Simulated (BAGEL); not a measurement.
# C2H2O2S (SMILES O=C1SC1O) at HF/6-31G(d) (density fitting with qzvpp-jkfit, spherical functions)

Aim: the vertical singlet–triplet gap of C2H2O2S at HF/6-31G* (density fitting with qzvpp-jkfit, spherical functions), from 2 runs. 

The results are computed with BAGEL 1.2.2.

5 further runs of the same task are left out: 1 that didn't finish, 4 set aside as unsound or not needed.

**1. Starting point**

The species is C2H2O2S (7 atoms), meant as a singlet with charge 0. SMILES: `O=C1SC1O`. The coordinates come from a PBE0-D4/def2-TZVP relaxation. This is one conformer, not always the lowest.

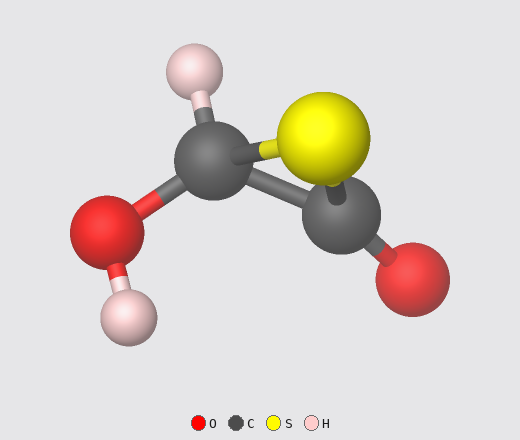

The structure, seen from a chosen angle (oxygen red, carbon dark grey, sulfur yellow, hydrogen pink).

**2. The energy at HF/6-31G(d) (density fitting with qzvpp-jkfit, spherical functions)**

Input file hf.json:

```json
{ "bagel" : [

{
  "title" : "molecule",
  "basis" : "6-31gs.json",
  "df_basis" : "qzvpp-jkfit",
  "angstrom" : true,
  "geometry" : [
    { "atom" : "O", "xyz" : [      -0.595300,       1.981100,       0.080500 ] },
    { "atom" : "C", "xyz" : [      -0.278100,       0.883200,       0.405200 ] },
    { "atom" : "S", "xyz" : [       0.589400,       0.005200,       1.635200 ] },
    { "atom" : "C", "xyz" : [      -0.232600,      -0.519100,       0.001800 ] },
    { "atom" : "O", "xyz" : [       0.514700,      -0.967000,      -1.039100 ] },
    { "atom" : "H", "xyz" : [      -1.097300,      -1.152700,       0.166200 ] },
    { "atom" : "H", "xyz" : [       1.160500,      -0.298600,      -1.295300 ] }
  ]
},

{ "title" : "hf" },

{ "title" : "print", "file" : "orbitals.molden", "orbitals" : true }

]}
```

The basis set 6-31G* is read from a file made from the Basis Set Exchange's data (not shown).

Launch:

```console
$ BAGEL_NUM_THREADS=1 BAGEL hf.json > hf.out
```

What it wrote:

```text
* using 1 threads per process

  ===============================================================
  ===============================================================

  *** Geometry ***

  { "atom" : "O", "xyz" : [     -1.124954,      3.743736,      0.152123 ] },
  { "atom" : "C", "xyz" : [     -0.525533,      1.669006,      0.765717 ] },
  { "atom" : "S", "xyz" : [      1.113805,      0.009827,      3.090080 ] },
  { "atom" : "C", "xyz" : [     -0.439550,     -0.980957,      0.003402 ] },
  { "atom" : "O", "xyz" : [      0.972642,     -1.827365,     -1.963614 ] },
  { "atom" : "H", "xyz" : [     -2.073596,     -2.178287,      0.314072 ] },
  { "atom" : "H", "xyz" : [      2.193027,     -0.564272,     -2.447762 ] },

  Number of auxiliary basis functions:      468

  Since a DF basis is specified, we compute 2- and 3-index integrals:
    o Being stored without compression. Storage requirement is 0.023 GB

  Number of basis functions:       78
  Number of electrons      :       46

    * METHOD: MOLECULE                             0.19

  *** RHF ***

  === Nuclear Repulsion ===
   210.3990499320

      * DIIS with orbital gradients will be used.

  === RHF iteration (6-31gs.json) ===
      0       -623.78578671          0.02426970           0.05
      1       -623.88665998          0.02109605           0.05
      2       -624.06223113          0.00228573           0.05
      3       -624.06619466          0.00112991           0.05
      4       -624.06710097          0.00035001           0.05
      5       -624.06739402          0.00017268           0.05
      6       -624.06745892          0.00005999           0.05
      7       -624.06746410          0.00001495           0.05
      8       -624.06746431          0.00000754           0.05
      9       -624.06746436          0.00000257           0.05
     10       -624.06746437          0.00000119           0.05
     11       -624.06746437          0.00000052           0.05
     12       -624.06746437          0.00000026           0.05
     13       -624.06746437          0.00000012           0.06
     14       -624.06746437          0.00000005           0.05
     15       -624.06746437          0.00000003           0.05
     16       -624.06746437          0.00000001           0.05
     17       -624.06746437          0.00000001           0.05
    * SCF iteration converged.

    * Permanent dipole moment:
           (   -0.135222,     0.600354,     0.211087) a.u.

    * METHOD: HF                                   0.95

    * METHOD: PRINT                                0.01

  ===============================================================
```

Wall time 1.4 s (1 thread of Arm Neoverse V2, shared host); peak memory 0.11 GiB.

**3. The triplet at the same level**

Input file job.json:

```json
{ "bagel" : [

{
  "title" : "molecule",
  "basis" : "6-31gs.json",
  "df_basis" : "qzvpp-jkfit",
  "angstrom" : "true",
  "geometry" : [
    { "atom" : "O", "xyz" : [      -0.595300,       1.981100,       0.080500 ] },
    { "atom" : "C", "xyz" : [      -0.278100,       0.883200,       0.405200 ] },
    { "atom" : "S", "xyz" : [       0.589400,       0.005200,       1.635200 ] },
    { "atom" : "C", "xyz" : [      -0.232600,      -0.519100,       0.001800 ] },
    { "atom" : "O", "xyz" : [       0.514700,      -0.967000,      -1.039100 ] },
    { "atom" : "H", "xyz" : [      -1.097300,      -1.152700,       0.166200 ] },
    { "atom" : "H", "xyz" : [       1.160500,      -0.298600,      -1.295300 ] }
  ]
},

{
  "title" : "uhf",
  "nopen" : 2
},

{
  "title" : "print",
  "file" : "orbitals.molden",
  "orbitals" : "true"
}

]}
```

The basis set 6-31G* is read from a file made from the Basis Set Exchange's data (not shown).

Launch:

```console
$ BAGEL_NUM_THREADS=1 BAGEL job.json > job.out
```

What it wrote:

```text
* using 1 threads per process

  ===============================================================
  ===============================================================

  *** Geometry ***

  { "atom" : "O", "xyz" : [     -1.124954,      3.743736,      0.152123 ] },
  { "atom" : "C", "xyz" : [     -0.525533,      1.669006,      0.765717 ] },
  { "atom" : "S", "xyz" : [      1.113805,      0.009827,      3.090080 ] },
  { "atom" : "C", "xyz" : [     -0.439550,     -0.980957,      0.003402 ] },
  { "atom" : "O", "xyz" : [      0.972642,     -1.827365,     -1.963614 ] },
  { "atom" : "H", "xyz" : [     -2.073596,     -2.178287,      0.314072 ] },
  { "atom" : "H", "xyz" : [      2.193027,     -0.564272,     -2.447762 ] },

  Number of auxiliary basis functions:      468

  Since a DF basis is specified, we compute 2- and 3-index integrals:
    o Being stored without compression. Storage requirement is 0.023 GB

  Number of basis functions:       78
  Number of electrons      :       46

    * METHOD: MOLECULE                             0.19

  *** Open-shell HF ***

  === Nuclear Repulsion ===
   210.3990499320

      * DIIS with orbital gradients will be used.

  === UHF iteration (6-31gs.json) ===
      0       -623.59534470          0.04724910           0.09
      1       -623.69100265          0.04330512           0.09
      2       -623.76216670          0.03573790           0.09
      3       -623.91756673          0.00265364           0.09
      4       -623.92427081          0.00196745           0.09
      5       -623.92853514          0.00186144           0.09
      6       -623.93411690          0.00165116           0.10
      7       -623.94132272          0.00119081           0.09
      8       -623.94384501          0.00109823           0.09
      9       -623.94620577          0.00071005           0.09
     10       -623.94723282          0.00061610           0.09
     11       -623.94807580          0.00063561           0.09
     12       -623.94862086          0.00040974           0.09
     13       -623.94890103          0.00028990           0.09
     14       -623.94909719          0.00023277           0.09
     15       -623.94928029          0.00014908           0.09
     16       -623.94933707          0.00008196           0.09
     17       -623.94935169          0.00004342           0.09
     18       -623.94935375          0.00002772           0.09
     19       -623.94935530          0.00001206           0.09
     20       -623.94935569          0.00000690           0.09
     21       -623.94935588          0.00000448           0.09
     22       -623.94935596          0.00000322           0.09
     23       -623.94935602          0.00000240           0.09
     24       -623.94935606          0.00000195           0.09
     25       -623.94935607          0.00000163           0.09
     26       -623.94935609          0.00000119           0.09
     27       -623.94935609          0.00000075           0.09
     28       -623.94935610          0.00000048           0.09
     29       -623.94935610          0.00000029           0.09
     30       -623.94935610          0.00000021           0.09
     31       -623.94935610          0.00000016           0.09
     32       -623.94935610          0.00000012           0.10
     33       -623.94935610          0.00000009           0.09
     34       -623.94935610          0.00000008           0.09
     35       -623.94935610          0.00000007           0.09
     36       -623.94935610          0.00000006           0.09
     37       -623.94935610          0.00000005           0.09
     38       -623.94935610          0.00000004           0.09
     39       -623.94935610          0.00000003           0.09
     40       -623.94935610          0.00000002           0.09
     41       -623.94935610          0.00000001           0.09
     42       -623.94935610          0.00000001           0.09
    * SCF iteration converged.

    * S^2 (UHF) is 2.0321

    * Permanent dipole moment:
           (   -0.014383,     0.092469,     0.364918) a.u.

    * METHOD: UHF                                  4.07

    * METHOD: PRINT                                0.01

  ===============================================================
```

Wall time 4.5 s (1 thread of Arm Neoverse V2, shared host); peak memory 0.11 GiB.

**4. Summary of results**

Level: HF/6-31G* (density fitting with qzvpp-jkfit, spherical functions).

| quantity | value |
| --- | --- |
| singlet: total energy | -624.06746 Eh |
| singlet: dipole moment | 1.65 D |
| singlet: HOMO energy | -10.73 eV |
| singlet: LUMO energy | 2.84 eV |
| singlet: HOMO–LUMO gap | 13.57 eV |
| triplet: total energy | -623.94936 Eh |
| triplet: dipole moment | 0.96 D |
| triplet: ⟨S²⟩ | 2.032 |
| vertical energy of the triplet above the singlet | 3.214 eV |

At this shape the triplet lies 3.21 eV (74 kcal/mol) above the singlet.
